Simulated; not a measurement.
Run report: Cu$_{3}$S, geometry relaxation

System: Cu$_{3}$S (Pm-3m, 4 atoms in the cell).
Method: DFT PBE, scalar-relativistic, plane waves, PAW, no spin polarisation.

The structure was made by swapping elements on the sites of another compound; it need not be a known phase. It belongs to a series of runs on one base structure; here: Cu3Au (L1_2) type (Pm-3m, No. 221).

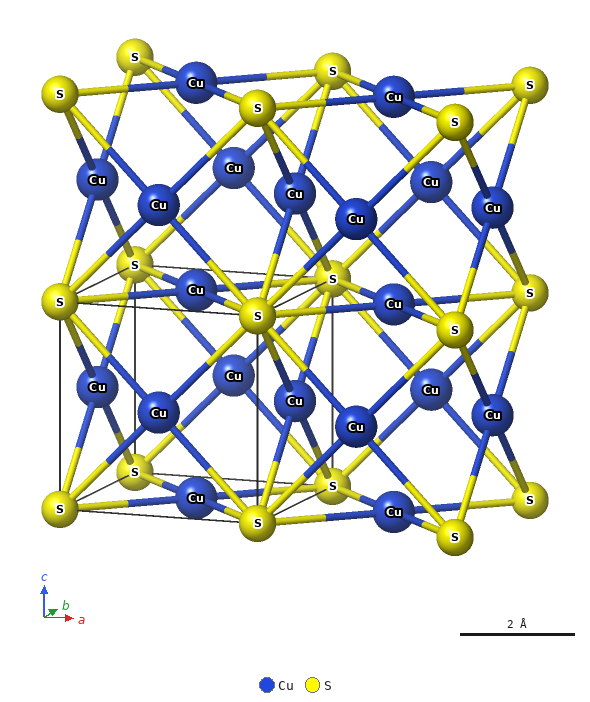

The starting structure (ball-and-stick view of the cell of the calculation, repeated 2 × 1 × 2, seen slightly off an axis).

The input:
```yaml
crystal:
  lattice:
    - [3.7136113576, 0.0, 0.0]
    - [0.0, 3.7136113576, 0.0]
    - [0.0, 0.0, 3.7136113576]
  atoms:
    - { symbol: Cu, position: [0.0, 0.5, 0.5] }
    - { symbol: Cu, position: [0.5, 0.0, 0.5] }
    - { symbol: Cu, position: [0.5, 0.5, 0.0] }
    - { symbol: S, position: [0.0, 0.0, 0.0] }
basis:
  ecutwfc: 420
kpoints:
  mp_grid: { grid: [6, 6, 6] }
hamiltonian:
  xc: pbe
scf:
  occupations: { method: gaussian, width: 0.1 }
  lower_state_search: "off"
output:
  forces: true
  stress: true
  eigenvalues: true
relax:
  adjacent_minimum: "off"
  f_tol: 0.04
  max_steps: 70
  cell: { stress_tol: 0.4 }
```

Hardware: 1 thread of Arm Neoverse V2, 24 GiB of memory available, shared host.

Launched with:
```bash
dft run input.yaml --threads 1 --pin off --max-ram 2560MiB --backend cpu --events-out ev --progress --plain --runs-dir out
```

What the program printed:
```
Engine: dft, aarch64-unknown-linux-gnu
Pseudopotentials: kind: paw
Pseudopotential: Cu, paw, valence charge 19, recommended cutoff 420 eV (normal), Cu.paw
Pseudopotential: S, paw, valence charge 6, recommended cutoff 420 eV (normal), S.paw
Functional definition: PBE
  parameter kappa = 0.804
  parameter beta = 0.06672455060314922
  exchange = pbe_x(kappa = kappa, mu = beta*pi^2/3)
  correlation = pbe_c(beta = beta)
Crystal: 4 atoms, lattice volume = 51.214 Å³
Basis set: ecut = 420 eV, 1021 PW (Γ), exchange–correlation on 50×50×50 points (8 copies of the dense FFT grid, shifted against one another)
Bands: 38, of which v1, the nominal top of the filled ones, is band 32 counted from 1 (31 counted from 0)
Symmetry: 48 space group operations
Space group: Pm-3m (ITA 221), of the structure as read, at distance tolerance 3.7e-5 Å
k-points: 20 of 216
Non-local potential: Cu, projectors of the file, l = 0: 3, l = 1: 2, l = 2: 3, l = 3: 1
Non-local potential: S, projectors of the file, l = 0: 2, l = 1: 2, l = 2: 2
PAW form: soft (Blöchl's): semilocal exchange-correlation on the pseudo side does not see the compensation charge
PAW one-centre angular grid: Cu, 590 points (default); XC on 64 Gauss nodes
PAW one-centre angular grid: S, 110 points (default); XC on 64 Gauss nodes
Initial density: superposition of atomic densities (neutral atoms: chi_scale 0, normalization atom), corrected by the library's trained network
Initial wavefunctions: pseudopotential atomic-orbital guess
Functional: x = pbe(κ = 0.804, μ = 0.2195149727645171), c = pbe(β = 0.06672455060314922)
SCF iter   1: F=—  HF=-20777.161205 eV  |F-HF|=—  |Δ(HF+E_count)|=         —  Δρ=6.01e-3  dr2=3.00e-2  ethr=1.77e-3  ⟨swp⟩=5.2  Hψ=2690  notcnv=0  defer=1
preconditioner: auto → Kerker (q_TF=auto, 2.824 Å⁻¹)  [metal: Δε(μ)=0.085 eV  Ē_g=8.827 eV  σ=0.100 eV  W_gap=0.41  n_scr=18 (ndim 8)  ℏωp=32.4 eV  f_vac=0.000  D(μ)=2.46/eV (n_scr^D=26)]
SCF iter   2: F=—  HF=-20777.156988 eV  |F-HF|=—  |Δ(HF+E_count)|=   4.22e-3  Δρ=3.08e-3  dr2=9.63e-3  ethr=4.77e-5  ⟨swp⟩=1.0  Hψ=920  notcnv=0  defer=1
SCF iter   3: F=—  HF=-20777.154867 eV  |F-HF|=—  |Δ(HF+E_count)|=   2.12e-3  Δρ=2.10e-3  dr2=2.19e-3  ethr=1.53e-5  ⟨swp⟩=2.2  Hψ=1121  notcnv=0  defer=1
SCF iter   4: F=—  HF=-20777.154282 eV  |F-HF|=—  |Δ(HF+E_count)|=   5.85e-4  Δρ=3.74e-4  dr2=5.47e-5  ethr=3.48e-6  ⟨swp⟩=2.0  Hψ=1058  notcnv=0  defer=1
SCF iter   5: F=—  HF=-20777.154376 eV  |F-HF|=—  |Δ(HF+E_count)|=   9.42e-5  Δρ=1.35e-4  dr2=5.83e-6  ethr=8.68e-8  ⟨swp⟩=2.0  Hψ=1096  notcnv=0  defer=1
SCF iter   6: F=—  HF=-20777.154375 eV  |F-HF|=—  |Δ(HF+E_count)|=   9.53e-7  Δρ=2.42e-5  dr2=2.07e-7  ethr=9.25e-9  ⟨swp⟩=2.0  Hψ=1028  notcnv=0  defer=1
SCF iter   7: F=—  HF=-20777.154375 eV  |F-HF|=—  |Δ(HF+E_count)|=   4.53e-8  Δρ=1.38e-5  dr2=1.09e-7  ethr=1.59e-10  ⟨swp⟩=7.7  Hψ=2863  notcnv=0
SCF iter   8: F=-20777.154375 eV  HF=-20777.154375 eV  |F-HF|=2.19e-9  |Δ(HF+E_count)|=   2.61e-8  Δρ=1.79e-6  dr2=2.67e-9  ethr=1.59e-10  ⟨swp⟩=3.9  Hψ=2260  notcnv=0
SCF 1 converged in 8 iterations: F = -20777.154375 eV  dr2 = 2.67e-9
  greatest PAW one-centre occupation: 1.000 electrons in one spin orbital (limit 2), on the Cu atom at site 0 (counted from 0), in its partial waves of l = 0
relax step   1: F+E_penalty+E_count = -20777.15437482 eV  Δ(F+E_penalty+E_count) = +0.000e0 eV  max|allowed force component| = 2.837e-28 eV/Å  Δτ_max = 0.0000 Å  P = -0.654 GPa  Ω = 51.214 Å³  (8 SCF iters, dr2 threshold 1.00e-7 eV, accepted)
Crystal: 4 atoms, lattice volume = 51.046 Å³
Initial density: handed on by an earlier stage of this run
Initial wavefunctions: those handed on with the density
iter 1 solved again at ethr=2.75e-7 eV; its pass at ethr=3.10e-3 eV (dr2=1.73e-4 eV) is discarded
SCF iter   1: F=—  HF=-20777.154937 eV  |F-HF|=—  |Δ(HF+E_count)|=         —  Δρ=7.79e-4  dr2=2.01e-4  ethr=2.75e-7  ⟨swp⟩=2.2  Hψ=3067  notcnv=0
preconditioner: auto → Kerker (q_TF=auto, 2.826 Å⁻¹)  [metal: Δε(μ)=0.083 eV  Ē_g=8.804 eV  σ=0.100 eV  W_gap=0.43  n_scr=18 (ndim 8)  ℏωp=32.5 eV  f_vac=0.000  D(μ)=2.63/eV (n_scr^D=26)]
SCF iter   2: F=—  HF=-20777.154990 eV  |F-HF|=—  |Δ(HF+E_count)|=   5.34e-5  Δρ=1.54e-4  dr2=1.25e-5  ethr=2.75e-7  ⟨swp⟩=2.0  Hψ=1059  notcnv=0
SCF iter   3: F=—  HF=-20777.154984 eV  |F-HF|=—  |Δ(HF+E_count)|=   6.07e-6  Δρ=1.22e-4  dr2=7.32e-6  ethr=1.98e-8  ⟨swp⟩=2.0  Hψ=1024  notcnv=0
SCF iter   4: F=—  HF=-20777.154983 eV  |F-HF|=—  |Δ(HF+E_count)|=   1.41e-6  Δρ=3.31e-5  dr2=4.31e-7  ethr=1.16e-8  ⟨swp⟩=2.0  Hψ=992  notcnv=0
iter 5 did not close the SCF: its close was put off for the readings that it lacked (scf_convergence_deferred on its scf_iter line)
SCF iter   5: F=-20777.154983 eV  HF=-20777.154983 eV  |F-HF|=3.13e-8  |Δ(HF+E_count)|=   2.26e-7  Δρ=7.12e-6  dr2=5.36e-8  ethr=6.83e-10  ⟨swp⟩=2.0  Hψ=1083  notcnv=0
SCF iter   6: F=-20777.154983 eV  HF=-20777.154983 eV  |F-HF|=2.41e-9  |Δ(HF+E_count)|=   1.08e-8  Δρ=2.07e-6  dr2=3.66e-9  ethr=8.50e-11  ⟨swp⟩=2.0  Hψ=2286  notcnv=0
SCF 2 converged in 6 iterations: F = -20777.154983 eV  dr2 = 3.66e-9
relax step   2: F+E_penalty+E_count = -20777.15498287 eV  Δ(F+E_penalty+E_count) = -6.081e-4 eV  max|allowed force component| = 3.556e-29 eV/Å  Δτ_max = 0.0000 Å  P = -0.301 GPa  Ω = 51.046 Å³  energy of the carried Pulay correction = +1.066e-4 eV  (6 SCF iters, dr2 threshold 4.00e-7 eV, accepted)
Initial wavefunctions: pseudopotential atomic-orbital guess (no wavefunctions were taken with the density)
iter 1 solved again at ethr=6.65e-8 eV; its pass at ethr=3.10e-3 eV (dr2=4.19e-5 eV) is discarded
SCF iter   1: F=—  HF=-20777.154704 eV  |F-HF|=—  |Δ(HF+E_count)|=         —  Δρ=1.33e-5  dr2=1.32e-8  ethr=6.65e-8  ⟨swp⟩=3.0  Hψ=4649  notcnv=0
preconditioner: auto → Kerker (q_TF=auto, 2.826 Å⁻¹)  [metal: Δε(μ)=0.081 eV  Ē_g=8.809 eV  σ=0.100 eV  W_gap=0.42  n_scr=18 (ndim 8)  ℏωp=32.5 eV  f_vac=0.000  D(μ)=2.64/eV (n_scr^D=26)]
SCF iter   2: F=—  HF=-20777.154797 eV  |F-HF|=—  |Δ(HF+E_count)|=   9.31e-5  Δρ=1.20e-5  dr2=4.03e-8  ethr=2.09e-11  ⟨swp⟩=2.5  Hψ=1484  notcnv=0
SCF iter   3: F=—  HF=-20777.154797 eV  |F-HF|=—  |Δ(HF+E_count)|=   1.83e-9  Δρ=4.22e-6  dr2=4.92e-9  ethr=2.09e-11  ⟨swp⟩=2.1  Hψ=1107  notcnv=0
iter 4 did not close the SCF: its close was put off for the readings that it lacked (scf_convergence_deferred on its scf_iter line)
SCF iter   4: F=-20777.154797 eV  HF=-20777.154797 eV  |F-HF|=9.09e-11  |Δ(HF+E_count)|=   1.64e-9  Δρ=4.15e-7  dr2=1.04e-10  ethr=7.81e-12  ⟨swp⟩=2.0  Hψ=1120  notcnv=0
iter 5 did not close the SCF: its close was put off for the readings that it lacked (scf_convergence_deferred on its scf_iter line)
SCF iter   5: F=-20777.154797 eV  HF=-20777.154797 eV  |F-HF|=2.55e-11  |Δ(HF+E_count)|=  2.04e-10  Δρ=2.29e-7  dr2=3.84e-11  ethr=1.00e-12  ⟨swp⟩=2.5  Hψ=1113  notcnv=0
SCF iter   6: F=-20777.154797 eV  HF=-20777.154797 eV  |F-HF|=3.64e-12  |Δ(HF+E_count)|=  1.09e-11  Δρ=7.56e-8  dr2=6.59e-12  ethr=1.00e-12  ⟨swp⟩=1.9  Hψ=1681  notcnv=0
SCF 3 converged in 6 iterations: F = -20777.154797 eV  dr2 = 6.59e-12
relax step   3: F+E_penalty+E_count = -20777.15479685 eV  Δ(F+E_penalty+E_count) = +1.860e-4 eV  max|allowed force component| = 1.903e-29 eV/Å  Δτ_max = 0.0000 Å  P = -0.294 GPa  Ω = 51.046 Å³  stress off target by 2.94e-1 GPa  SCF on the basis re-selected at this cell (its energy is not comparable with the rows above)  (6 SCF iters)
```

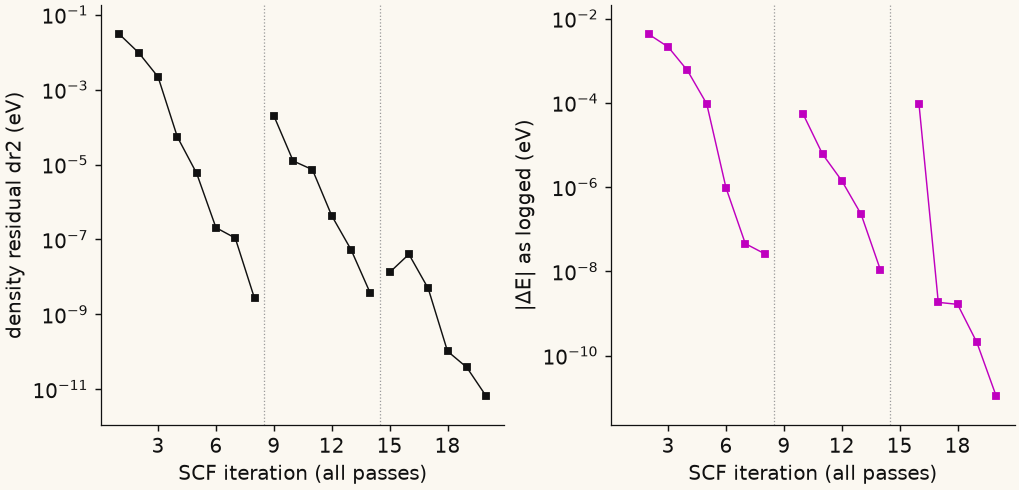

Convergence of the self-consistent field: density residual dr2 and size of the energy change against the SCF iteration. The dotted lines part the SCF passes of the relaxation: geometry steps, rejected trials and re-solves on a re-selected basis. The passes take 8, 6 and 6 iterations.

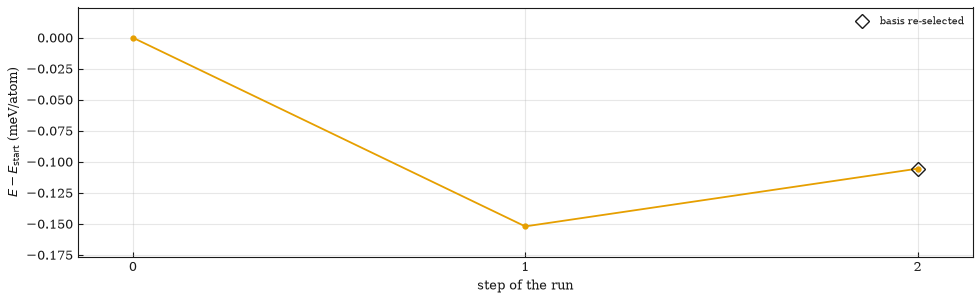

Progress of the relaxation, step by step (the first geometry is step 0 here and step 1 in the log). No atom moves by more than 0.005 Å relative to the cell. Cell: a = b = c 3.714 → 3.710 Å (−0.1 %). Volume −0.3 %. The space group stays Pm-3m (No. 221). The energy falls by 0.2 meV per atom in 1 geometry step. All forces vanish by symmetry, so only the cell relaxes. The pressure goes from −0.65 to −0.29 GPa. A last SCF at the same geometry on a re-selected plane-wave basis shifts the energy by +0.0 meV per atom.

```
basis re-selected at this cell: Δ(F+E_penalty+E_count) = +1.860e-4 eV, ΔP = +0.006 GPa vs the last step (what re-selecting the basis moved, of the pressure what is left beyond the Pulay correction that the steps carried, after the strain that the cell walked since its last selection, with what the two solves' SCF thresholds leave and, on support functions, any second-order correction that the steps lacked; it is no measure of the basis error at this ecutwfc). This SCF's stress stands 2.94e-1 GPa from its target on what of the cell is left free (relax.cell.stress_tol is 4.00e-1 GPa) and its largest allowed force component is 1.90e-29 eV/Å (relax.f_tol is 4.00e-2 eV/Å): within both
SCF converged after 6 iterations
Free energy (F): -20777.154797 eV
Harris-Foulkes:  -20777.154797 eV  (|F-HF|=3.64e-12)
Internal energy: -20777.141595 eV  (E = F + TS)
E sigma→0 (E₀):  -20777.148196 eV
Entropy (-TS):   -0.013202 eV (-3.301 meV/atom)
Fermi energy:    14.849941 eV
--- Per-component energies (eV) ---
  E_band       = -1134.693065
  E_kinetic    = 1006.247212
  E_local      = -13758.919358  (includes V_loc(G=0)·N_el)
  E_nonlocal   = 1217.402413
  E_hartree    = 6111.013320
  E_xc         = -363.367511
  E_vxc        = -431.070793  (∫ρ·V_xc dr)
  E_paw        = -5605.073381  (= ΣΔE_a)
  E_vpaw       = -1390.379883  (= ΣTr[D̂ρ^β])
  E_aug_tail   = 0.000817  (compensation charges beyond the density's cutoff)
  E_ewald      = -9384.445105
  E_smearing   = -0.013202  (= −TS)
  E_closure    = -0.000000  (closes the sum)
  Σ components = -20777.154797   (vs F -20777.154797, Δ=0.00e0)
--- Forces (eV/Å), atoms counted from 1 ---
  atom   1  Cu     0.00000000    -0.00000000    -0.00000000
  atom   2  Cu    -0.00000000     0.00000000    -0.00000000
  atom   3  Cu     0.00000000    -0.00000000     0.00000000
  atom   4  S      0.00000000    -0.00000000    -0.00000000
  max |Σ_I F_I| component: 8.28e-30 eV/Å
--- Stress (GPa, compression-positive) ---
       -0.294303      -0.000000      -0.000000
       -0.000000      -0.294303      -0.000000
       -0.000000      -0.000000      -0.294303
  P = ⅓ Tr σ = -0.2943 GPa (-2.943 kbar)
--- Band table (eV; the first three rows and the last of 20) ---
  k-point 0: bands = ["-97.5234", "-97.5139", "-97.5139", "-54.9586", "-54.9586", "-54.9586", "-54.8830", "-54.8830", "-54.8830", "-54.8796", "-54.8796", "-54.8796", "-0.0807", "9.2508", "10.8404", "10.8404", "10.9354", "10.9354", "10.9354", "11.0477", "11.0477", "11.0477", "12.4553", "12.4553", "12.4553", "12.9297", "12.9297", "13.1191", "13.2664", "13.3947", "13.3947", "13.3947", "19.1912", "19.1912", "21.0281", "21.0281", "21.0281", "26.2536"]
  k-point 1: bands = ["-97.5229", "-97.5144", "-97.5139", "-54.9574", "-54.9574", "-54.9563", "-54.8836", "-54.8836", "-54.8831", "-54.8821", "-54.8802", "-54.8802", "0.0750", "8.6587", "10.0324", "10.4659", "10.4659", "11.0021", "11.1045", "11.4363", "11.4363", "11.5566", "12.3983", "12.7205", "12.7205", "12.8443", "12.9312", "13.1826", "13.3560", "13.3560", "13.3949", "13.9218", "18.7106", "19.2550", "20.6127", "20.6127", "21.5056", "24.9661"]
  k-point 2: bands = ["-97.5213", "-97.5159", "-97.5139", "-54.9548", "-54.9548", "-54.9512", "-54.8876", "-54.8854", "-54.8854", "-54.8833", "-54.8809", "-54.8809", "0.4339", "7.2234", "10.0883", "10.0883", "10.3293", "11.2372", "11.4004", "11.7528", "11.7528", "11.9035", "12.2650", "12.6139", "12.6992", "12.6992", "12.8680", "13.0119", "13.3952", "13.8509", "13.8509", "14.5130", "17.8282", "19.4363", "19.4419", "19.4419", "23.2786", "23.6128"]
  k-point 19: bands = ["-97.5170", "-97.5170", "-97.5170", "-54.9933", "-54.9256", "-54.9256", "-54.9097", "-54.9097", "-54.9097", "-54.8641", "-54.8641", "-54.8641", "1.3929", "9.2228", "9.2228", "9.2228", "10.4141", "10.4141", "10.4141", "11.9580", "11.9580", "11.9580", "12.4081", "12.4081", "12.4081", "12.5626", "12.6878", "12.6878", "13.2714", "13.2714", "13.2714", "13.7081", "16.7558", "16.7558", "16.7558", "24.0152", "24.0152", "24.0152"]
--- Relaxed structure (2 steps of the walk, 2 accepted, 1 SCFs on fresh bases) ---
  F+E_penalty+E_count = -20777.15479685 eV   max|allowed force component| = 1.903e-29 eV/Å   (the final SCF, on the basis selected at the relaxed cell)
  cell:  # Å, volume = 51.0460 Å³
    - [3.709545177463747, -3.611118645726067e-35, 8.024708101613482e-36]
    - [-2.0061770254033705e-35, 3.709545177463747, -8.024708101613482e-36]
    - [8.024708101613482e-36, -8.024708101613482e-36, 3.709545177463747]
  atoms:
    - { symbol: Cu, position: [1.1344675970804335e-35, 0.5, 0.5] }
    - { symbol: Cu, position: [0.5, -4.321781322211175e-36, 0.5] }
    - { symbol: Cu, position: [0.5, 0.5, 3.2413359916583816e-36] }
    - { symbol: S, position: [-3.1873137251307416e-35, 4.3217813222111745e-36, -1.0804453305527935e-36] }
```

Trajectory as extended XYZ (Å, eV, eV/Å), 3 frames, from step=1 to step=3:
```
4
Lattice="3.7136 0.0000 0.0000 0.0000 3.7136 0.0000 0.0000 0.0000 3.7136" Properties=species:S:1:pos:R:3:forces:R:3 step=1 energy=-20777.15437 pressure_GPa=-0.65
Cu    0.0000    1.8568    1.8568    0.0000   0.0000   0.0000
Cu    1.8568    0.0000    1.8568    0.0000   0.0000   0.0000
Cu    1.8568    1.8568    0.0000    0.0000   0.0000   0.0000
S     0.0000    0.0000    0.0000    0.0000   0.0000   0.0000
4
Lattice="3.7095 0.0000 0.0000 0.0000 3.7095 0.0000 0.0000 0.0000 3.7095" Properties=species:S:1:pos:R:3:forces:R:3 step=2 energy=-20777.15498 pressure_GPa=-0.30
Cu    0.0000    1.8548    1.8548    0.0000   0.0000   0.0000
Cu    1.8548    0.0000    1.8548    0.0000   0.0000   0.0000
Cu    1.8548    1.8548    0.0000    0.0000   0.0000   0.0000
S     0.0000    0.0000    0.0000    0.0000   0.0000   0.0000
4
Lattice="3.7095 0.0000 0.0000 0.0000 3.7095 0.0000 0.0000 0.0000 3.7095" Properties=species:S:1:pos:R:3:forces:R:3 step=3 energy=-20777.15480 pressure_GPa=-0.29
Cu    0.0000    1.8548    1.8548    0.0000   0.0000   0.0000
Cu    1.8548    0.0000    1.8548    0.0000   0.0000   0.0000
Cu    1.8548    1.8548    0.0000    0.0000   0.0000   0.0000
S     0.0000    0.0000    0.0000    0.0000   0.0000   0.0000
```

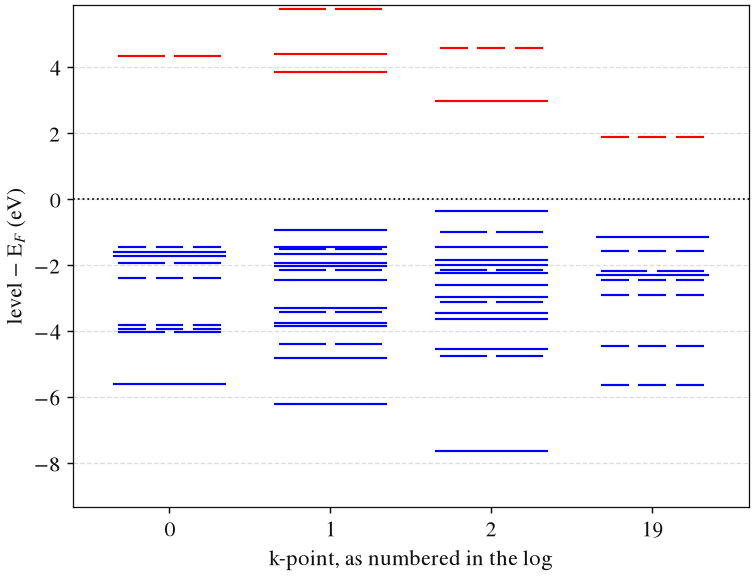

Kohn–Sham levels near the Fermi level (dotted) at the few k-points that the log prints; levels within 0.02 eV of each other stand side by side. The system is metallic on the full mesh.

Key numbers:

- outcome: converged
- space group (tolerance 0.01 Å): Pm-3m (221)
- electrons treated: 63
- free energy: −20777.1548 eV
- Fermi energy: 14.850 eV
- gap on the k-point mesh: none (metallic)
- pressure: −0.29 GPa
- final volume: 51.05 Å³
- largest force (length of the vector) at the end: under 0.001 eV/Å
- final cell: a = 3.710 Å, b = 3.710 Å, c = 3.710 Å, α = 90.00°, β = 90.00°, γ = 90.00°
- wall time: 6.7 s
- peak memory: 0.33 GiB

Notes:

The cell holds an odd number of electrons but the run has no spin polarisation, so it comes out as a metal.
